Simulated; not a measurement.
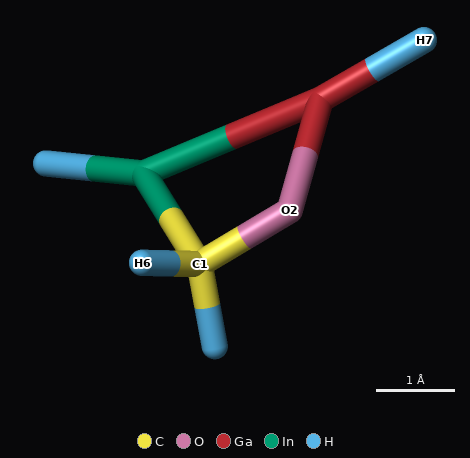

Figure 1. The input geometry (stick view, seen at a tilt; atoms are numbered from 1 in the order of the input). Sticks mark near contacts. Bond lengths as drawn: C–H 1.11 Å, C–In 2.26 Å, C–O 1.39 Å, Ga–H 1.58 Å, Ga–In 2.68 Å, Ga–O 1.84 Å and H–In 1.74 Å.

## Nudged elastic band, with input and output: CH₄GaInO

CH₄GaInO, computed with RKS PBE0-D4/def2-SVP.

It belongs to a series of runs on one base structure; here: band between the two ends. Figures and captions count atoms from 1; the log counts them from 0 in places.

## The input
```yaml
crystal:
  periodic: [false, false, false]
  atoms:
    - { symbol: C, position_ang: [-0.603417, 0.954719, -0.077247] }
    - { symbol: O, position_ang: [0.702025, 0.947653, -0.552268] }
    - { symbol: Ga, position_ang: [1.603272, -0.646274, -0.378823] }
    - { symbol: In, position_ang: [-0.809483, -1.170182, 0.657337] }
    - { symbol: H, position_ang: [-0.751673, 1.680502, 0.743749] }
    - { symbol: H, position_ang: [-1.341351, 1.180192, -0.869311] }
    - { symbol: H, position_ang: [3.088608, -0.62374, -0.921917] }
    - { symbol: H, position_ang: [-1.887981, -2.32287, 1.398469] }
basis:
  gaussian: { orbitals: def2-SVP }
hamiltonian:
  xc: pbe0
  dispersion: d4
neb:
  order_check: false
  images: 5
  f_tol: 0.05
  max_iterations: 60
  final_atoms:
    - { symbol: C, position_ang: [-0.59631453, 0.41576048, -0.43433243] }
    - { symbol: O, position_ang: [0.44534292, 1.37267794, -0.06384659] }
    - { symbol: Ga, position_ang: [1.34165934, -0.53855933, -0.16180713] }
    - { symbol: In, position_ang: [-0.81510041, -1.19773035, 0.99758698] }
    - { symbol: H, position_ang: [0.23724397, 1.79295948, 0.77611175] }
    - { symbol: H, position_ang: [-1.19101131, 0.83038199, -1.26040027] }
    - { symbol: H, position_ang: [2.60693361, -0.27922364, -1.05560127] }
    - { symbol: H, position_ang: [-2.02875358, -2.39626658, 1.20227796] }
  initial_path:
    images:
      - { positions_ang: [[-0.603417, 0.954719, -0.077247], [0.702025, 0.947653, -0.552268], [1.603272, -0.646274, -0.378823], [-0.809483, -1.170182, 0.657337], [-0.751673, 1.680502, 0.743749], [-1.341351, 1.180192, -0.869311], [3.088608, -0.62374, -0.921917], [-1.887981, -2.32287, 1.398469]] }
      - { positions_ang: [[-0.67674178, 1.07097387, -0.0700398], [0.58656913, 1.05681706, -0.52834263], [1.63982229, -0.58034711, -0.40833053], [-0.93191864, -1.23851372, 0.71333135], [-0.50555794, 1.86085094, 0.58976424], [-1.45105661, 1.18122104, -0.82683171], [3.23850711, -0.75156563, -0.87726872], [-1.89962355, -2.59943646, 1.40770681]] }
      - { positions_ang: [[-0.75006656, 1.18722874, -0.06283261], [0.47111326, 1.16598113, -0.50441726], [1.67637257, -0.51442022, -0.43783806], [-1.05435428, -1.30684545, 0.7693257], [-0.25944288, 2.04119988, 0.43577947], [-1.56076221, 1.18225009, -0.78435242], [3.38840622, -0.87939126, -0.83262045], [-1.9112661, -2.87600291, 1.41694461]] }
      - { positions_ang: [[-0.82339135, 1.30348361, -0.05562541], [0.35565739, 1.27514519, -0.48049189], [1.71292286, -0.44849333, -0.46734558], [-1.17678992, -1.37517717, 0.82532005], [-0.01332782, 2.22154882, 0.28179471], [-1.67046782, 1.18327913, -0.74187313], [3.53830533, -1.00721689, -0.78797217], [-1.92290866, -3.15256937, 1.42618242]] }
      - { positions_ang: [[-0.74769908, 1.0075759, -0.18186108], [0.38555257, 1.30765611, -0.34161012], [1.58916835, -0.47851533, -0.36549943], [-1.05622675, -1.31602823, 0.88274236], [0.07019611, 2.07868571, 0.44656705], [-1.51064898, 1.06564675, -0.91471551], [3.22784809, -0.76455247, -0.87718187], [-1.9581903, -2.90046844, 1.3515476]] }
      - { positions_ang: [[-0.6720068, 0.71166819, -0.30809675], [0.41544774, 1.34016703, -0.20272836], [1.46541385, -0.50853733, -0.26365328], [-0.93566358, -1.25687929, 0.94016467], [0.15372004, 1.93582259, 0.6113394], [-1.35083015, 0.94801437, -1.08755789], [2.91739085, -0.52188806, -0.96639157], [-1.99347194, -2.64836751, 1.27691278]] }
      - { positions_ang: [[-0.59631453, 0.41576048, -0.43433243], [0.44534292, 1.37267794, -0.06384659], [1.34165934, -0.53855933, -0.16180713], [-0.81510041, -1.19773035, 0.99758698], [0.23724397, 1.79295948, 0.77611175], [-1.19101131, 0.83038199, -1.26040027], [2.60693361, -0.27922364, -1.05560127], [-2.02875358, -2.39626658, 1.20227796]] }
```

Launched with:
```bash
dft run input.yaml --threads 2 --pin off --max-ram 3072MiB --backend cpu --events-out ev --progress --plain --runs-dir out
```

## Output
```
Engine: dft, aarch64-unknown-linux-gnu
Functional definition: PBE0
  parameter a = 0.25
  parameter kappa = 0.804
  parameter beta = 0.06672455060314922
  exchange = (1 - a)*pbe_x(kappa = kappa, mu = beta*pi^2/3) + a*exact_x
  correlation = pbe_c(beta = beta)
1228 factors; integrals over basis functions are off by at most 3.3e-4 eV
mean field evaluation 1: about -60672.7369 eV, gradient 5.8e1 eV
mean field evaluation 2: about -60572.5776 eV, gradient 1.9e2 eV
mean field evaluation 4: about -60680.1353 eV, gradient 1.6e1 eV
mean field evaluation 8: about -60680.6199 eV, gradient 3.3e-1 eV
mean field evaluation 16: about -60680.6202 eV, gradient 2.9e-5 eV
mean field -60680.62015619 eV, -2229.9716599385 hartree, gradient 2.9e-5 eV, S^2 0.000000; 0 other end points of the search recorded, 0 dependent functions left out
the calculation of the forces begins
reference -60680.62019096 eV, -2229.9716612161 hartree; 35, 35 occupied and 71, 71 virtual orbitals, 1228 factors
1230 factors; integrals over basis functions are off by at most 8.9e-4 eV
mean field evaluation 32: about -60678.7058 eV, gradient 2.3e-4 eV
mean field -60678.70578814 eV, -2229.9013082102 hartree, gradient 6.0e-5 eV, S^2 0.000000; 0 other end points of the search recorded, 0 dependent functions left out
[... from here on the field's lines of each further geometry are left out, up to the last ...]
NEB iter   1: max|band force component| = 1.404e1 eV/Å  barrier→ = 6.8084 eV  barrier← = 4.8984 eV  Δτ_max = 0.2000 Å  (230 SCF iters)
NEB iter   2: max|band force component| = 5.445e0 eV/Å  barrier→ = 4.5979 eV  barrier← = 2.6878 eV  Δτ_max = 0.2000 Å  (171 SCF iters)
NEB iter   3: max|band force component| = 3.582e0 eV/Å  barrier→ = 3.5158 eV  barrier← = 1.6058 eV  Δτ_max = 0.2000 Å  (167 SCF iters)
NEB iter   4: max|band force component| = 3.332e0 eV/Å  barrier→ = 3.0976 eV  barrier← = 1.1875 eV  Δτ_max = 0.1921 Å  (164 SCF iters)
NEB iter   5: max|band force component| = 1.886e0 eV/Å  barrier→ = 2.6047 eV  barrier← = 0.6947 eV  Δτ_max = 0.1919 Å  (169 SCF iters)
NEB iter   6: max|band force component| = 1.764e0 eV/Å  barrier→ = 2.6486 eV  barrier← = 0.7385 eV  Δτ_max = 0.1984 Å  (163 SCF iters)
NEB iter   7: max|band force component| = 2.098e0 eV/Å  barrier→ = 3.5216 eV  barrier← = 1.6115 eV  Δτ_max = 0.0971 Å  (169 SCF iters)
NEB iter   8: max|band force component| = 1.187e0 eV/Å  barrier→ = 3.3757 eV  barrier← = 1.4656 eV  Δτ_max = 0.1713 Å  (168 SCF iters)
NEB iter   9: max|band force component| = 1.150e0 eV/Å  barrier→ = 3.2642 eV  barrier← = 1.3541 eV  Δτ_max = 0.0830 Å  (167 SCF iters)
NEB iter  10: max|band force component| = 2.683e0 eV/Å  barrier→ = 3.1656 eV  barrier← = 1.2555 eV  Δτ_max = 0.0411 Å  (163 SCF iters)
NEB iter  11: max|band force component| = 1.041e0 eV/Å  barrier→ = 3.0419 eV  barrier← = 1.1318 eV  Δτ_max = 0.0836 Å  (156 SCF iters)
NEB iter  12: max|band force component| = 1.086e0 eV/Å  barrier→ = 2.7829 eV  barrier← = 0.8728 eV  Δτ_max = 0.0796 Å  (156 SCF iters)
NEB iter  13: max|band force component| = 5.124e-1 eV/Å  barrier→ = 2.6656 eV  barrier← = 0.7555 eV  Δτ_max = 0.1728 Å  (164 SCF iters)
NEB iter  14: max|band force component| = 8.031e-1 eV/Å  barrier→ = 2.6043 eV  barrier← = 0.6942 eV  Δτ_max = 0.0832 Å  (160 SCF iters)
NEB iter  15: max|band force component| = 6.106e-1 eV/Å  barrier→ = 2.4760 eV  barrier← = 0.5659 eV  CI = image 3  Δτ_max = 0.1623 Å  (162 SCF iters)
NEB iter  16: max|band force component| = 1.920e0 eV/Å  barrier→ = 2.6899 eV  barrier← = 0.7798 eV  CI = image 3  Δτ_max = 0.1670 Å  (159 SCF iters)
NEB iter  17: max|band force component| = 1.753e0 eV/Å  barrier→ = 2.8687 eV  barrier← = 0.9587 eV  CI = image 3  Δτ_max = 0.1932 Å  (162 SCF iters)
NEB iter  18: max|band force component| = 1.862e0 eV/Å  barrier→ = 3.0519 eV  barrier← = 1.1418 eV  CI = image 3  Δτ_max = 0.1979 Å  (162 SCF iters)
NEB iter  19: max|band force component| = 1.408e0 eV/Å  barrier→ = 3.2050 eV  barrier← = 1.2949 eV  CI = image 3  Δτ_max = 0.1949 Å  (162 SCF iters)
NEB iter  20: max|band force component| = 1.033e0 eV/Å  barrier→ = 3.3471 eV  barrier← = 1.4370 eV  CI = image 3  Δτ_max = 0.1689 Å  (162 SCF iters)
NEB iter  21: max|band force component| = 1.418e0 eV/Å  barrier→ = 3.2350 eV  barrier← = 1.3250 eV  CI = image 3  Δτ_max = 0.0877 Å  (161 SCF iters)
NEB iter  22: max|band force component| = 7.469e-1 eV/Å  barrier→ = 3.2306 eV  barrier← = 1.3206 eV  CI = image 3  Δτ_max = 0.1601 Å  (161 SCF iters)
NEB iter  23: max|band force component| = 7.114e-1 eV/Å  barrier→ = 3.2204 eV  barrier← = 1.3103 eV  CI = image 3  Δτ_max = 0.0646 Å  (161 SCF iters)
NEB iter  24: max|band force component| = 1.879e-1 eV/Å  barrier→ = 3.2114 eV  barrier← = 1.3013 eV  CI = image 3  Δτ_max = 0.0330 Å  (160 SCF iters)
NEB iter  25: max|band force component| = 1.885e-1 eV/Å  barrier→ = 3.2079 eV  barrier← = 1.2978 eV  CI = image 3  Δτ_max = 0.0165 Å  (161 SCF iters)
NEB iter  26: max|band force component| = 3.878e-2 eV/Å  barrier→ = 3.2066 eV  barrier← = 1.2965 eV  CI = image 3  Δτ_max = 0.0330 Å  (163 SCF iters)
NEB iter  27: max|band force component| = 3.476e-1 eV/Å  barrier→ = 3.2045 eV  barrier← = 1.2944 eV  CI = image 3  Δτ_max = 0.0331 Å  (32 SCF iters)
NEB iter  28: max|band force component| = 4.420e-1 eV/Å  barrier→ = 3.2022 eV  barrier← = 1.2922 eV  CI = image 3  Δτ_max = 0.0662 Å  (162 SCF iters)
NEB iter  29: max|band force component| = 3.610e-1 eV/Å  barrier→ = 3.1979 eV  barrier← = 1.2878 eV  CI = image 3  Δτ_max = 0.1162 Å  (160 SCF iters)
NEB iter  30: max|band force component| = 2.337e-1 eV/Å  barrier→ = 3.1922 eV  barrier← = 1.2821 eV  CI = image 3  Δτ_max = 0.0848 Å  (157 SCF iters)
NEB iter  31: max|band force component| = 1.781e-1 eV/Å  barrier→ = 3.1886 eV  barrier← = 1.2785 eV  CI = image 3  Δτ_max = 0.0343 Å  (160 SCF iters)
NEB iter  32: max|band force component| = 1.164e-1 eV/Å  barrier→ = 3.1880 eV  barrier← = 1.2779 eV  CI = image 3  Δτ_max = 0.0077 Å  (162 SCF iters)
the calculation of the forces begins
reference -60678.61228796 eV, -2229.8978721418 hartree; 35, 35 occupied and 71, 71 virtual orbitals, 1230 factors
1228 factors; integrals over basis functions are off by at most 9.8e-4 eV
mean field evaluation 1312: about -60677.4306 eV, gradient 1.0e-1 eV
mean field -60677.43058487 eV, -2229.8544453545 hartree, gradient 2.2e-5 eV, S^2 0.000000; 1 other end points of the search recorded, 0 dependent functions left out
the calculation of the forces begins
reference -60677.43061926 eV, -2229.8544466181 hartree; 35, 35 occupied and 71, 71 virtual orbitals, 1228 factors
NEB iter  33: max|band force component| = 3.463e-2 eV/Å  barrier→ = 3.1878 eV  barrier← = 1.2777 eV  CI = image 3  Δτ_max = 0.0000 Å  (279 SCF iters)
```

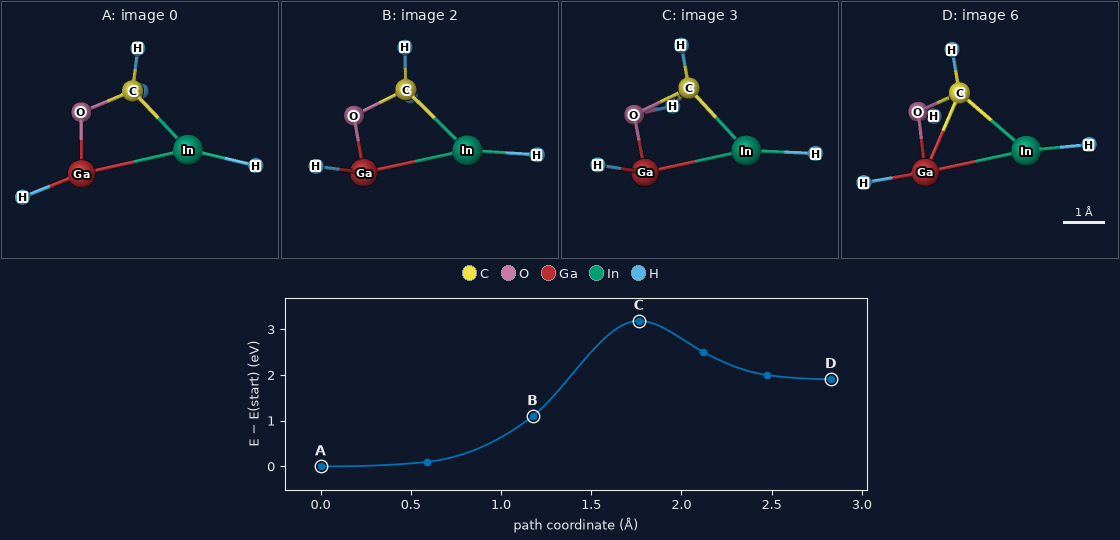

Figure 2. Images of the last band (counted from 0; ball-and-stick, seen at a tilt) above the energy along the path; the line is a cubic interpolation that uses the forces. The highest image is number 3, 3.188 eV above the start and 1.278 eV above the end (the climbing image); the end lies 1.910 eV above the start. The path is 2.83 Å long. The band converged in 33 iterations.

```
Total energy: -60677.58712933 eV, -2229.8601982572 hartree
Atom 0 at    -0.672821     0.622131    -0.254556 Å, force     0.005264    -0.006366     0.002430 eV/Å
Atom 1 at     0.691965     1.347040    -0.027216 Å, force     0.000828     0.006675    -0.006008 eV/Å
Atom 2 at     1.554581    -0.404054    -0.036015 Å, force    -0.000640     0.002679    -0.007572 eV/Å
Atom 3 at    -0.698317    -1.261444     0.773453 Å, force    -0.005209    -0.000435    -0.002650 eV/Å
Atom 4 at    -0.235138     1.404447     0.670893 Å, force    -0.000721     0.000621     0.005619 eV/Å
Atom 5 at    -1.167756     1.043026    -1.136747 Å, force     0.000426     0.000381     0.000552 eV/Å
Atom 6 at     2.444654    -0.451250    -1.337312 Å, force     0.000756    -0.001758     0.005505 eV/Å
Atom 7 at    -1.917168    -2.299897     1.347488 Å, force    -0.000704    -0.001799     0.002125 eV/Å
Dipole moment:    -0.102811    -0.251295     0.175628 e Å
this run last wrote the band of iteration 33 to [file]; this run last wrote the band within `neb.f_tol` of iteration 26 to [file]
```

## The last band as extended XYZ (Å, eV, eV/Å)
```
8
Properties=species:S:1:pos:R:3:forces:R:3 image=0 energy=-60680.77491
C    -0.6034    0.9547   -0.0772   -0.0125  -0.0020   0.0068
O     0.7020    0.9477   -0.5523    0.0152  -0.0094  -0.0022
Ga    1.6033   -0.6463   -0.3788    0.0102   0.0128  -0.0080
In   -0.8095   -1.1702    0.6573   -0.0116   0.0031   0.0020
H    -0.7517    1.6805    0.7437   -0.0010   0.0001  -0.0013
H    -1.3414    1.1802   -0.8693    0.0006   0.0008  -0.0002
H     3.0886   -0.6237   -0.9219   -0.0027  -0.0032   0.0018
H    -1.8880   -2.3229    1.3985    0.0018  -0.0023   0.0010
8
Properties=species:S:1:pos:R:3:forces:R:3 image=1 energy=-60680.67644
C    -0.5650    0.9297   -0.0604   -0.0354   0.1121   0.1069
O     0.8002    1.0457   -0.2667   -0.0218  -0.1184  -0.0618
Ga    1.6400   -0.5849   -0.2559    0.0169  -0.1506  -0.2123
In   -0.7735   -1.2011    0.6787   -0.0504   0.0343  -0.0712
H    -0.9103    1.6393    0.7065   -0.2302   0.1759   0.0063
H    -1.1490    1.0657   -0.9911   -0.0457   0.0270   0.1158
H     2.8857   -0.6085   -1.2113    0.3160  -0.0564   0.0636
H    -1.9281   -2.2859    1.4002    0.0506  -0.0240   0.0527
8
Properties=species:S:1:pos:R:3:forces:R:3 image=2 energy=-60679.67472
C    -0.5493    0.8168   -0.1547    0.7006   1.1961   0.7170
O     0.8131    1.1929   -0.1939    0.7513  -0.9092  -1.0624
Ga    1.6248   -0.4411   -0.0654    0.4604  -0.2042  -0.3412
In   -0.7044   -1.2570    0.7414    0.0523  -0.0262  -0.1944
H    -0.6659    1.4521    0.7225   -2.6693   0.2677   0.4057
H    -1.1245    1.0441   -1.0815    0.1369   0.0218   0.4969
H     2.5538   -0.5258   -1.3192    0.5717  -0.3525  -0.1377
H    -1.9475   -2.2821    1.3509   -0.0039   0.0065   0.1160
8
Properties=species:S:1:pos:R:3:forces:R:3 image=3 energy=-60677.58710
C    -0.6728    0.6221   -0.2546    0.0053  -0.0064   0.0024
O     0.6920    1.3470   -0.0272    0.0008   0.0067  -0.0060
Ga    1.5546   -0.4041   -0.0360   -0.0006   0.0027  -0.0076
In   -0.6983   -1.2614    0.7735   -0.0052  -0.0004  -0.0027
H    -0.2351    1.4044    0.6709   -0.0007   0.0006   0.0056
H    -1.1678    1.0430   -1.1367    0.0004   0.0004   0.0006
H     2.4447   -0.4512   -1.3373    0.0008  -0.0018   0.0055
H    -1.9172   -2.2999    1.3475   -0.0007  -0.0018   0.0021
8
Properties=species:S:1:pos:R:3:forces:R:3 image=4 energy=-60678.26509
C    -0.6643    0.5270   -0.3592    0.0515  -0.6221  -0.6413
O     0.5340    1.3512   -0.0153   -1.0412   0.0501   0.1750
Ga    1.5312   -0.4516   -0.0393   -0.1461  -0.2880  -0.0380
In   -0.7287   -1.2379    0.7930   -0.1960   0.0933   0.0355
H    -0.0176    1.5386    0.7624    1.3878   0.8295   0.6726
H    -1.1870    1.0098   -1.1862   -0.1225  -0.1536  -0.2672
H     2.4466   -0.4356   -1.3234    0.0372   0.2137   0.0969
H    -1.9142   -2.3014    1.3680    0.0293  -0.1230  -0.0336
8
Properties=species:S:1:pos:R:3:forces:R:3 image=5 energy=-60678.77398
C    -0.6297    0.4583   -0.4408    0.0421  -0.1129  -0.0947
O     0.4381    1.3569   -0.0292   -0.1366   0.0219  -0.0003
Ga    1.4516   -0.4873   -0.0461   -0.1597  -0.1009  -0.1322
In   -0.8093   -1.2012    0.8503   -0.1292   0.0526   0.1135
H     0.1399    1.6967    0.8164    0.3780   0.2686   0.1409
H    -1.1766    0.9068   -1.2783   -0.0367  -0.1240  -0.0668
H     2.5234   -0.3529   -1.1900    0.0549   0.1347   0.0805
H    -1.9374   -2.3772    1.3176   -0.0128  -0.1399  -0.0409
8
Properties=species:S:1:pos:R:3:forces:R:3 image=6 energy=-60678.86483
C    -0.5963    0.4158   -0.4343    0.0002  -0.0084   0.0087
O     0.4453    1.3727   -0.0638    0.0031  -0.0088  -0.0105
Ga    1.3417   -0.5386   -0.1618   -0.0005   0.0032  -0.0010
In   -0.8151   -1.1977    0.9976    0.0011   0.0035  -0.0027
H     0.2372    1.7930    0.7761   -0.0005   0.0064   0.0114
H    -1.1910    0.8304   -1.2604   -0.0031   0.0047  -0.0077
H     2.6069   -0.2792   -1.0556    0.0005   0.0005   0.0008
H    -2.0288   -2.3963    1.2023   -0.0009  -0.0010   0.0010
```

## Summary

| quantity | value |
| --- | --- |
| outcome | converged |
| highest image above the start | 3.188 eV |
| highest image above the end | 1.278 eV |
| hardware | 2 threads of Arm Neoverse V1, 24 GiB of memory available, shared host |
| wall time | 10 min (CPU time 20 min) |
| peak memory | 0.27 GiB |

Whether the highest image is a saddle point, and of what order, was not checked.
